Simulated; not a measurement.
# The stack of 1T-ZrSeTe under silicene, shifted by two thirds of the diagonal between two gates, part 2 of 3

How do the bands of the stack of 1T-ZrSeTe under silicene, shifted by two thirds of the diagonal follow a displacement field between two gates?

Plane-wave DFT, PBE-D3(BJ), built-in PAW.

So far. Step 2 (Relaxation): The lattice constant a goes from 3.877 to 3.825 Å.

**3. Gated layer, displacement field 0, start network**

The slab is cut off from its images along the normal. Two sheets of opposite charge stand for the gates, so the stack stays neutral in a displacement field; barriers ahead of the sheets keep electrons from leaking to them. The uncharged case sets the zero.

The cell differs from the one that the last finished run ended in (c 45.222 → 44.144 Å).

input.yaml reads:

```yaml
crystal:
  lattice:
    - [3.8245004779, 0.0, 0.0]
    - [-1.912250239, 3.3121145706, 0.0]
    - [0.0, 0.0, 44.1438913165]
  atoms:
    - { symbol: Te, position: [0.6666666667, 0.3333333333, 0.4202166924] }
    - { symbol: Zr, position: [0.0, 0.0, 0.4629254979] }
    - { symbol: Se, position: [0.3333333333, 0.6666666667, 0.497620454] }
    - { symbol: Si, position: [0.3333333333, 0.6666666667, 0.5667690027] }
    - { symbol: Si, position: [0.0, 0.0, 0.5797833076] }
  periodic: [true, true, false]
  symmetry: { detect: true }
kpoints:
  mp_grid: { grid: [42, 42, 1] }
  band_path:
    path: [[0, 0, 0], [0.5, 0, 0], [0.33333333, 0.33333333, 0], [0, 0, 0]]
    npoints: 16
hamiltonian:
  xc: pbe
  dispersion: d3bj
scf:
  occupations: { method: fermi_dirac, width: 0.02585 }
  convergence: { dr2_threshold: 1.0e-10 }
output:
  forces: true
  eigenvalues: true
  dos: { projected: true, e_range: [-3, 3], de: 0.01 }
  write_potential: true
  write_density: true
  volumetric_format: npy
  elf: true
external_charges:
  - { charge: 0, barrier: 10, axis: 3, height: 28.594, sigma: 0.25 }
  - { charge: 0, barrier: 10, axis: 3, height: 15.55, sigma: 0.25 }
```

The run is started by

```
$ dft run input.yaml --threads 4 --pin off --max-ram 12288MiB --backend cpu --events-out ev --progress --plain --runs-dir out
```

Numbers of over 12 decimals in the logs are rounded to 6 here.

Output:

```text
[...]
Crystal: 5 atoms, lattice volume = 559.179 Å³
Basis set: ecut = 420 eV, 10887 PW (Γ), exchange–correlation on 54×54×600 points (8 copies of the dense FFT grid, shifted against one another)
Bands: 32, of which v1, the nominal top of the filled ones, is band 26 counted from 1 (25 counted from 0)
Symmetry: 6 space group operations
[...]
k-points: 169 of 1764 (time reversal used)
[...]
SCF iter   1: F=—  HF=-17908.178325 eV  |F-HF|=—  |Δ(HF+E_count)|=         —  Δρ=1.84e-3  dr2=5.96e-1  ethr=1.77e-3  ⟨swp⟩=15.1  Hψ=39062  notcnv=0  defer=22
[...]
SCF iter  11: F=-17908.140836 eV  HF=-17908.140836 eV  |F-HF|=1.33e-9  |Δ(HF+E_count)|=   4.83e-9  Δρ=8.74e-8  dr2=8.58e-11  ethr=1.00e-12  ⟨swp⟩=23.7  Hψ=48067  notcnv=0
SCF 1 converged in 11 iterations: F = -17908.140836 eV  dr2 = 8.58e-11
[...]
NSCF: frozen V_eff on 49 k-points
WARN: The output density's exchange-correlation potential varies sharply where the density is thin. Do not read a vacuum level from v_tot or v_xc, or from such a field of the output density. On a cell that repeats whose density bears no net charge and no dipole along the vacuum's axis use v_es (v_loc + v_h of the components); under efield.dipole_correction with no amplitude use v_es + v_field, which holds any externa [...]
SCF converged after 11 iterations
Free energy (F): -17908.140836 eV
[...]
Internal energy: -17908.137314 eV  (E = F + TS)
E sigma→0 (E₀):  -17908.139075 eV
Entropy (-TS):   -0.003522 eV (-0.704 meV/atom)
Fermi energy:    -4.776319 eV
[...]
--- Forces (eV/Å), atoms and charges each counted from 1 ---
  atom   1  Te    -0.00000000     0.00000000     0.04886251
  atom   2  Zr    -0.00000000    -0.00000000     0.00796589
  atom   3  Se    -0.00000000    -0.00000000     0.00124129
  atom   4  Si    -0.00000000     0.00000000    -0.01392731
  atom   5  Si    -0.00000000    -0.00000000    -0.04229172
  external charge   1     0.00000000     0.00000000     0.05536289
  external charge   2     0.00000000     0.00000000    -0.05721076
  max |Σ_I F_I| component, the external charges' with the atoms': 2.79e-6 eV/Å
--- Band table (eV; the first three rows and the last of 169) ---
  k-point 0: bands = [... 22 lower, -5.4775, -5.4775, -4.4843, -4.4843, -4.0091, -4.0091, -3.7620, -2.2235, ... 2 higher]
  k-point 1: bands = [... 22 lower, -5.5378, -5.4910, -4.5807, -4.5342, -3.9760, -3.9578, -3.7332, -2.1730, ... 2 higher]
  k-point 2: bands = [... 22 lower, -5.7051, -5.5302, -4.7961, -4.6458, -3.9482, -3.8424, -3.6465, -2.0457, ... 2 higher]
  k-point 168: bands = [... 22 lower, -7.8480, -7.3481, -6.9990, -4.5027, -4.2178, -3.1509, -3.0077, -2.7269, ... 2 higher]
```

The job ended after 2.2 min (4 threads of Intel Xeon Platinum 8259CL at 2.50GHz (Skylake/Cascade Lake), shared host; peak memory 2.5 GiB).

Reading the cycles: dr2 is the Hartree energy of the density residual (eV), the measure of convergence; HF is the Harris–Foulkes estimate of the energy, which meets the free energy F at convergence.

Numbers from this step:

```yaml
energy_at_zero_smearing: -17908.1391 eV
potential_beyond_the_upper_barrier_and_gate_less_the_barrier_from_the_fermi_level: 4.853 eV
```

Running mean over a fixed 2.5 Å (it still follows the layers) of the planar mean; beyond a gate it holds the 10 eV model barrier. The electron's electrostatic potential energy less the Fermi level by z:

```
z (Å)  electron's electrostatic potential energy less the Fermi level (eV)
  5.0                                                                 14.7
  7.5                                                                 14.7
 10.0                                                                 14.7
 12.5                                                                 14.7
 15.0                                                                 11.9
 17.5                                                                 1.88
 20.0                                                                -7.10
 22.5                                                               -0.561
 25.0                                                                -6.21
 27.5                                                                 4.72
 30.0                                                                 14.7
 32.5                                                                 14.9
 35.0                                                                 14.9
 37.5                                                                 14.9
 40.0                                                                 14.9
```

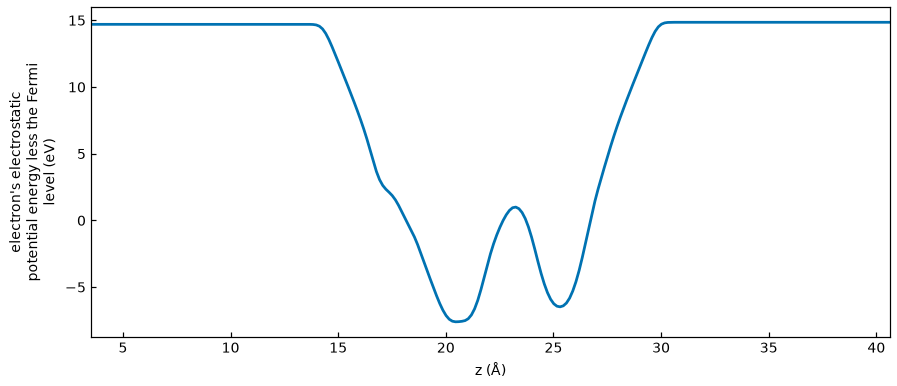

Electron's electrostatic potential energy less the Fermi level against z.

The density of states has structure finer than the step of the table below, so its rows give means over 0.2 eV, whole bins alone (the curve runs from -3 to 1.99 eV). Peaks (eV: height): -2.80: 8.69, -2.68: 13.4, -2.59: 7.90, -2.01: 14.7, -1.18: 5.87, -1.12: 7.19, 1.39: 9.93.

Density of states against energy, zero at the Fermi level; means over each step:

```
energy (eV)  density of states (states/eV a cell)
       -2.8                                  5.78
       -2.6                                  5.81
       -2.4                                  2.05
       -2.2                                  3.55
       -2.0                                  7.20
       -1.8                                  3.74
       -1.6                                  2.07
       -1.4                                  2.35
       -1.2                                  3.90
       -1.0                                  4.80
       -0.8                                  2.54
       -0.6                                  1.92
       -0.4                                  1.47
       -0.2                                  1.16
        0.0                                  1.56
        0.2                                  1.57
        0.4                                  1.55
        0.6                                  2.40
        0.8                                  3.25
        1.0                                 0.718
        1.2                                 0.530
        1.4                                  5.68
        1.6                                  3.45
        1.8                                  2.86
```

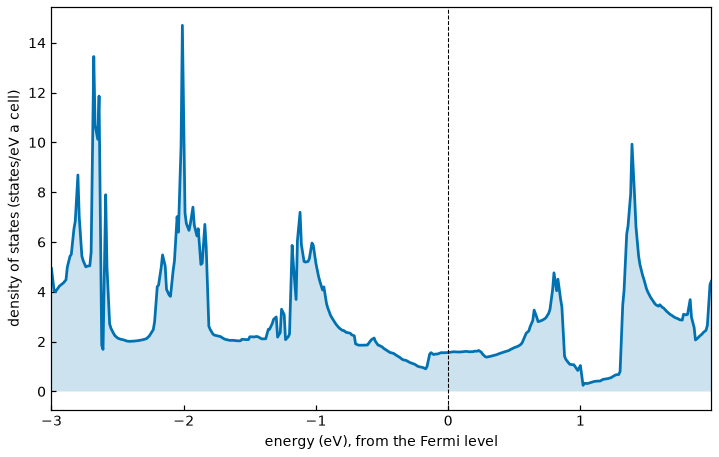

Density of states against energy.

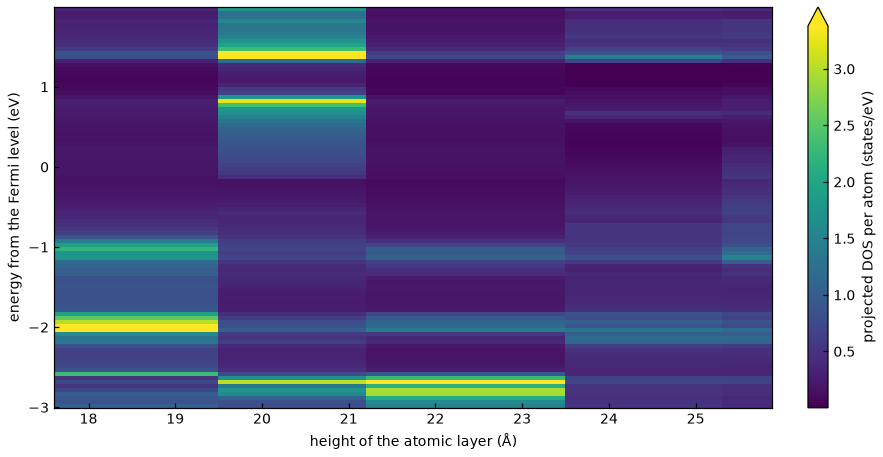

Projected DOS per atom over height of the atomic layer and energy from the Fermi level. Layers: Te Zr Se Si Si from below.

The electronic bands at the labelled points (eV, zero at the Fermi level):

```
point  band 23  band 24  band 25  band 26  band 27  band 28  band 29  band 30
    Γ    -0.70    -0.70     0.29     0.29     0.77     0.77     1.01     2.55
    M    -2.12    -2.02    -0.96    -0.57    -0.16     1.31     1.58     2.26
    K    -3.07    -2.57    -2.22     0.27     0.56     1.63     1.77     2.05
    Γ    -0.70    -0.70     0.29     0.29     0.77     0.77     1.01     2.55
```

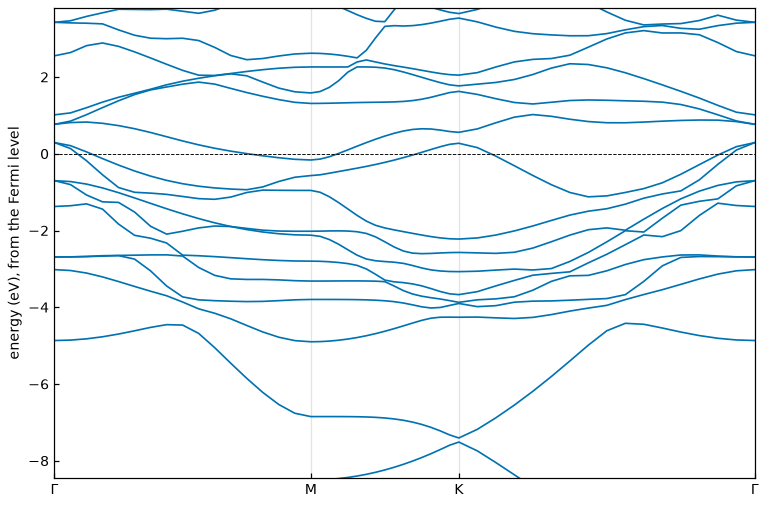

Electronic bands along the path.

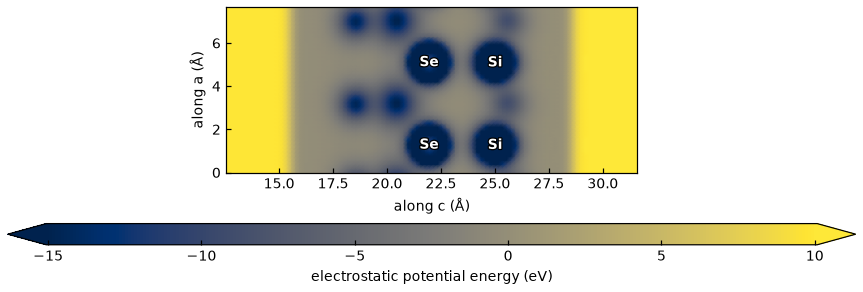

Electrostatic potential energy in the ca plane at fractional y = 0.667, with atoms of Se and Si within 0.2 Å of it. With pseudopotentials it is smooth inside the atoms' cores, unlike the true potential. The far vacuum is left out of the map.

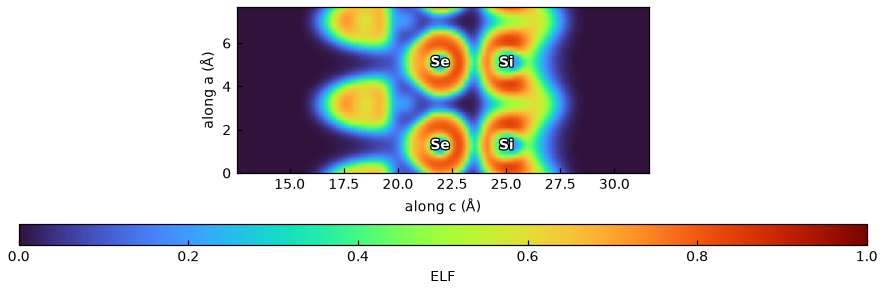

ELF in the ca plane at fractional y = 0.667, with atoms of Se and Si within 0.2 Å of it. It is the smooth field of the valence electrons, not physical close to the nuclei. The far vacuum is left out of the map.

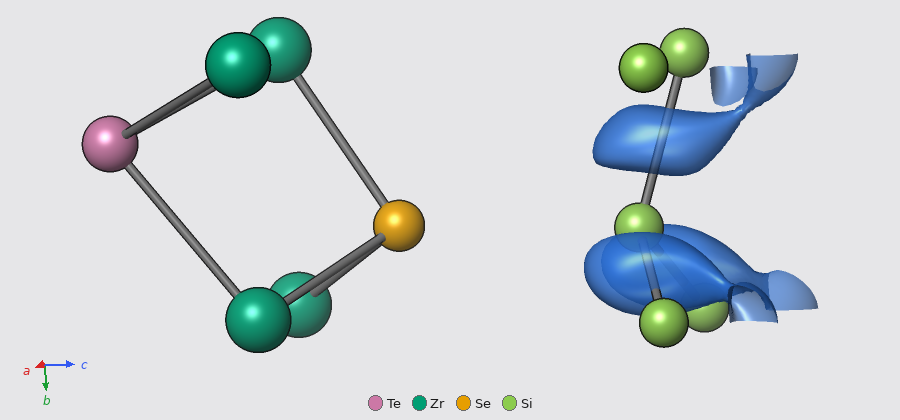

Surface of ELF = 0.85. Bonds to atoms that aren't drawn are left out.

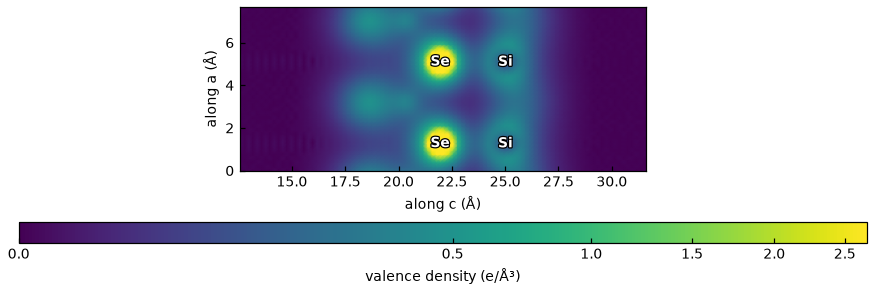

Valence density in the ca plane at fractional y = 0.667, with atoms of Se and Si within 0.2 Å of it. It is the smooth field of the valence electrons, not physical close to the nuclei. The colour scale is stretched toward low values. The far vacuum is left out of the map.

There is no gap.

**4. Gated layer, displacement field 1.81 V/nm**

input.yaml: that of step 3 with these lines changed.

```diff
@@ -27,3 +27,2 @@
   eigenvalues: true
-  dos: { projected: true, e_range: [-3, 3], de: 0.01 }
   write_potential: true
@@ -31,5 +30,6 @@
   volumetric_format: npy
-  elf: true
 external_charges:
   - { charge: 0, barrier: 10, axis: 3, height: 28.594, sigma: 0.25 }
+  - { charge: -0.012667, axis: 3, height: 30.094, sigma: 0.42 }
   - { charge: 0, barrier: 10, axis: 3, height: 15.55, sigma: 0.25 }
+  - { charge: 0.012667, axis: 3, height: 14.05, sigma: 0.42 }
```

Output:

```text
[...]
Crystal: 5 atoms, lattice volume = 559.179 Å³
Basis set: ecut = 420 eV, 10887 PW (Γ), exchange–correlation on 54×54×600 points (8 copies of the dense FFT grid, shifted against one another)
Bands: 32, of which v1, the nominal top of the filled ones, is band 26 counted from 1 (25 counted from 0)
Symmetry: 6 space group operations
[...]
k-points: 169 of 1764 (time reversal used)
[...]
SCF iter   1: F=—  HF=-17908.730413 eV  |F-HF|=—  |Δ(HF+E_count)|=         —  Δρ=1.66e-2  dr2=2.25e0  ethr=3.10e-3  ⟨swp⟩=14.9  Hψ=40357  notcnv=0
[...]
SCF iter  12: F=-17908.131903 eV  HF=-17908.131903 eV  |F-HF|=3.93e-10  |Δ(HF+E_count)|=   5.61e-9  Δρ=4.65e-8  dr2=9.57e-11  ethr=1.00e-12  ⟨swp⟩=26.2  Hψ=48813  notcnv=0
SCF 1 converged in 12 iterations: F = -17908.131903 eV  dr2 = 9.57e-11
[...]
SCF converged after 12 iterations
Free energy (F): -17908.131903 eV
[...]
Internal energy: -17908.128273 eV  (E = F + TS)
E sigma→0 (E₀):  -17908.130088 eV
Entropy (-TS):   -0.003630 eV (-0.726 meV/atom)
Fermi energy:    -4.764683 eV
[...]
--- Forces (eV/Å), atoms and charges each counted from 1 ---
  atom   1  Te    -0.00000000     0.00000000     0.05043485
  atom   2  Zr    -0.00000000    -0.00000000     0.01418353
  atom   3  Se    -0.00000000    -0.00000000    -0.00756544
  atom   4  Si     0.00000000     0.00000000    -0.00545274
  atom   5  Si     0.00000000    -0.00000000    -0.04213245
  external charge   1     0.00000000     0.00000000     0.05158288
  external charge   2     0.00000000     0.00000000    -0.00114724
  external charge   3     0.00000000     0.00000000    -0.06104553
  external charge   4     0.00000000     0.00000000     0.00114458
  max |Σ_I F_I| component, the external charges' with the atoms': 2.45e-6 eV/Å
--- Band table (eV; the first three rows and the last of 169) ---
  k-point 0: bands = [... 22 lower, -5.4605, -5.4605, -4.4859, -4.4859, -4.0056, -4.0056, -3.7567, -2.2046, ... 2 higher]
  k-point 1: bands = [... 22 lower, -5.5207, -5.4739, -4.5818, -4.5354, -3.9728, -3.9548, -3.7281, -2.1540, ... 2 higher]
  k-point 2: bands = [... 22 lower, -5.6879, -5.5132, -4.7970, -4.6465, -3.9448, -3.8399, -3.6421, -2.0267, ... 2 higher]
  k-point 168: bands = [... 22 lower, -7.8433, -7.3518, -7.0156, -4.4714, -4.1980, -3.1469, -3.0090, -2.7285, ... 2 higher]
```

Wall time 2.4 min (4 threads); peak memory 2.5 GiB; 9.5 min of CPU time.

Numbers from this step:

* energy at zero smearing: -17908.1301 eV
* potential beyond the upper barrier and gate, less the barrier, from the Fermi level: 5.436 eV

Electronic bands along the path, in eV, zero at the Fermi level:

```
point  band 23  band 24  band 25  band 26  band 27  band 28  band 29  band 30
    Γ    -0.70    -0.70     0.28     0.28     0.76     0.76     1.01     2.56
    M    -2.12    -2.04    -0.97    -0.56    -0.16     1.33     1.59     2.25
    K    -3.08    -2.59    -2.25     0.29     0.57     1.62     1.76     2.04
    Γ    -0.70    -0.70     0.28     0.28     0.76     0.76     1.01     2.56
```

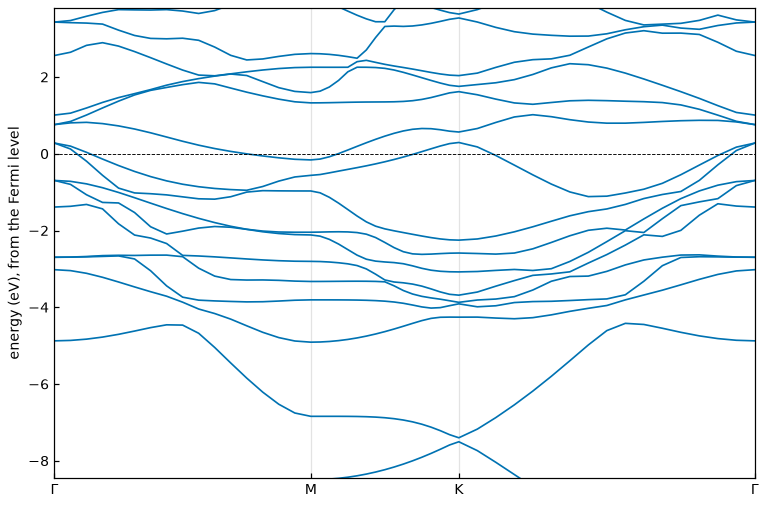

Electronic bands along the path.

Force by atom:

```
atom  x (eV/Å)  y (eV/Å)  z (eV/Å)    size
 Te1    0.0000    0.0000    0.0504  0.0504
 Zr2    0.0000    0.0000    0.0142  0.0142
 Se3    0.0000    0.0000   -0.0076  0.0076
 Si4    0.0000    0.0000   -0.0055  0.0055
 Si5    0.0000    0.0000   -0.0421  0.0421
```

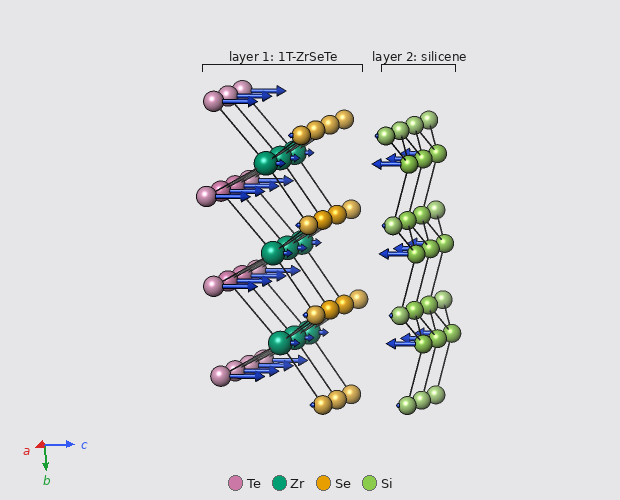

Force as arrows, the longest 0.0504 eV/Å. 2×2×1 cells are drawn. Some periodic images of atoms are drawn too.

There is no gap.

**5. Gated layer, displacement field -1.81 V/nm**

input.yaml: that of step 4 with these lines changed.

```diff
@@ -32,4 +32,4 @@
   - { charge: 0, barrier: 10, axis: 3, height: 28.594, sigma: 0.25 }
-  - { charge: -0.012667, axis: 3, height: 30.094, sigma: 0.42 }
+  - { charge: 0.012667, axis: 3, height: 30.094, sigma: 0.42 }
   - { charge: 0, barrier: 10, axis: 3, height: 15.55, sigma: 0.25 }
-  - { charge: 0.012667, axis: 3, height: 14.05, sigma: 0.42 }
+  - { charge: -0.012667, axis: 3, height: 14.05, sigma: 0.42 }
```

Output:

```text
[...]
Crystal: 5 atoms, lattice volume = 559.179 Å³
Basis set: ecut = 420 eV, 10887 PW (Γ), exchange–correlation on 54×54×600 points (8 copies of the dense FFT grid, shifted against one another)
Bands: 32, of which v1, the nominal top of the filled ones, is band 26 counted from 1 (25 counted from 0)
Symmetry: 6 space group operations
[...]
k-points: 169 of 1764 (time reversal used)
[...]
--- Band table (eV; the first three rows and the last of 169) ---
  k-point 0: bands = [... 22 lower, -5.4982, -5.4982, -4.4853, -4.4853, -4.0150, -4.0150, -3.7700, -2.2461, ... 2 higher]
  k-point 1: bands = [... 22 lower, -5.5585, -5.5116, -4.5820, -4.5355, -3.9817, -3.9633, -3.7410, -2.1955, ... 2 higher]
  k-point 2: bands = [... 22 lower, -5.7258, -5.5509, -4.7976, -4.6476, -3.9541, -3.8474, -3.6536, -2.0683, ... 2 higher]
  k-point 168: bands = [... 22 lower, -7.8553, -7.3467, -6.9849, -4.5374, -4.2409, -3.1574, -3.0090, -2.7280, ... 2 higher]
[key lines of the parts left out:]
SCF converged after 12 iterations
Free energy (F): -17908.135805 eV
Fermi energy:    -4.790608 eV
```

The job ended after 2.3 min (4 threads; peak memory 2.5 GiB; 9.3 min of CPU time).

There is no gap.

**6. Gated layer, displacement field 3.62 V/nm**

input.yaml: that of step 5 with these lines changed.

```diff
@@ -32,4 +32,4 @@
   - { charge: 0, barrier: 10, axis: 3, height: 28.594, sigma: 0.25 }
-  - { charge: 0.012667, axis: 3, height: 30.094, sigma: 0.42 }
+  - { charge: -0.025334, axis: 3, height: 30.094, sigma: 0.42 }
   - { charge: 0, barrier: 10, axis: 3, height: 15.55, sigma: 0.25 }
-  - { charge: -0.012667, axis: 3, height: 14.05, sigma: 0.42 }
+  - { charge: 0.025334, axis: 3, height: 14.05, sigma: 0.42 }
```

Output:

```text
[...]
Crystal: 5 atoms, lattice volume = 559.179 Å³
Basis set: ecut = 420 eV, 10887 PW (Γ), exchange–correlation on 54×54×600 points (8 copies of the dense FFT grid, shifted against one another)
Bands: 32, of which v1, the nominal top of the filled ones, is band 26 counted from 1 (25 counted from 0)
Symmetry: 6 space group operations
[...]
k-points: 169 of 1764 (time reversal used)
[...]
--- Band table (eV; the first three rows and the last of 169) ---
  k-point 0: bands = [... 22 lower, -5.4466, -5.4466, -4.4903, -4.4903, -4.0050, -4.0050, -3.7544, -2.1888, ... 2 higher]
  k-point 1: bands = [... 22 lower, -5.5068, -5.4600, -4.5859, -4.5395, -3.9724, -3.9546, -3.7261, -2.1382, ... 2 higher]
  k-point 2: bands = [... 22 lower, -5.6738, -5.4992, -4.8008, -4.6502, -3.9443, -3.8402, -3.6407, -2.0108, ... 2 higher]
  k-point 168: bands = [... 22 lower, -7.8415, -7.3584, -7.0351, -4.4431, -4.1815, -3.1457, -3.0131, -2.7330, ... 2 higher]
[key lines of the parts left out:]
SCF converged after 12 iterations
Free energy (F): -17908.109010 eV
Fermi energy:    -4.756123 eV
```

The job ended after 2.4 min (4 threads; peak memory 2.5 GiB).

There is no gap.

[end of part 2 of 3]

[Logs are printed without paths, hosts, clocks, repeated set-up lines and the standing remarks that a program may print on its own settings, such as how far it seeks lower states.]

[Hosts, paths, dates, database ids (printed as entryN), source tags and the programs' standing remarks are cut or masked in the printed files.]

[Maps of the electrostatic potential energy from the program leave out the sawtooth potential of an applied field or a dipole correction, so their vacuum need not be flat; planar profiles and work functions include it.]
